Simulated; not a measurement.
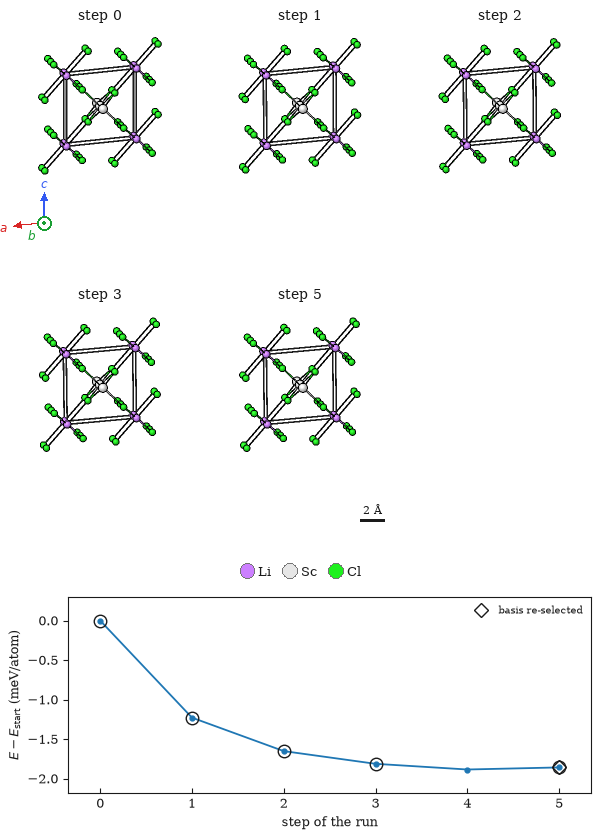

Frames of a relaxation of crystalline LiScCl₄ (built on the CuTeO4-65 type type), marked on the history of the run. The picture is a ball-and-stick view of the cell of the calculation, seen from a free direction.

All numbers below come from DFT, r2SCAN+rVV10, plane waves, PAW. Set-up: plane-wave cutoff 500 eV; k-point mesh 4 × 6 × 4; occupations fermi dirac; smearing width 0.03 eV; no spin polarisation; cell and atoms relaxed; force threshold 0.01 eV/Å; at most 120 steps.

### Describe the path.

Over 4 accepted moves (5 points after the start) the energy falls by 1.9 meV per atom. Largest force component: 0.15 eV/Å at the start, 0.0071 eV/Å at the end. Pressure: 0.54 GPa at the start and 0.01 GPa at the end. At 1 point the geometry stayed and the basis and grid were re-selected for the new cell (energy shift of less than 0.05 meV per atom at most each time). The largest moves relative to the cell, 0.049 Å, are those of Cl atoms. Sc and Li stay in place. The volume changes by −0.9 %, with a 6.056 → 5.981 Å (−1.2 %), b 3.682 → 3.715 Å (+0.9 %), c 6.086 → 6.037 Å (−0.8 %), β 95.6° → 94.2°. Some distances before and after: Cl–Li 2.808 → 2.704 Å, Cl–Li 2.466 → 2.486 Å, Cl–Sc 2.500 → 2.516 Å, Cl–Sc 2.436 → 2.442 Å. The space group stays P2/m (No. 10). From step 0 to 1: Cl atoms move most (0.04 Å), volume −0.4 %, energy −1.2 meV per atom. From step 1 to 2: energy −0.4 meV per atom. From step 2 to 3: volume −0.5 %, energy −0.2 meV per atom. From step 3 to 5: Cl atoms move most (0.02 Å), energy 0.0 meV per atom.

```json
{"step": "0", "E − E(0), meV/atom": "0.00", "largest force component, eV/Å": "0.1508", "pressure, GPa": "0.54", "volume, Å³/atom": "22.504", "note": ""}
{"step": "1", "E − E(0), meV/atom": "-1.23", "largest force component, eV/Å": "0.0580", "pressure, GPa": "-0.13", "volume, Å³/atom": "22.409", "note": ""}
{"step": "2", "E − E(0), meV/atom": "-1.65", "largest force component, eV/Å": "0.0261", "pressure, GPa": "-0.12", "volume, Å³/atom": "22.419", "note": ""}
{"step": "3", "E − E(0), meV/atom": "-1.81", "largest force component, eV/Å": "0.0115", "pressure, GPa": "-0.01", "volume, Å³/atom": "22.314", "note": ""}
{"step": "4", "E − E(0), meV/atom": "-1.88", "largest force component, eV/Å": "0.0070", "pressure, GPa": "0.01", "volume, Å³/atom": "22.296", "note": ""}
{"step": "5", "E − E(0), meV/atom": "-1.86", "largest force component, eV/Å": "0.0071", "pressure, GPa": "0.01", "volume, Å³/atom": "22.296", "note": "same geometry, new basis"}
```

Run time: the r2SCAN+rVV10 relaxation behind this (6 atoms in its input) took 2.6 min of wall time on 2 threads of Arm Neoverse N1, with a peak memory of 0.86 GiB. Command: `dft run input.yaml --threads 2 --pin off --max-ram 2211MiB --backend cpu --events-out ev --progress --plain --runs-dir out`. The host was shared, and the program was a development build.
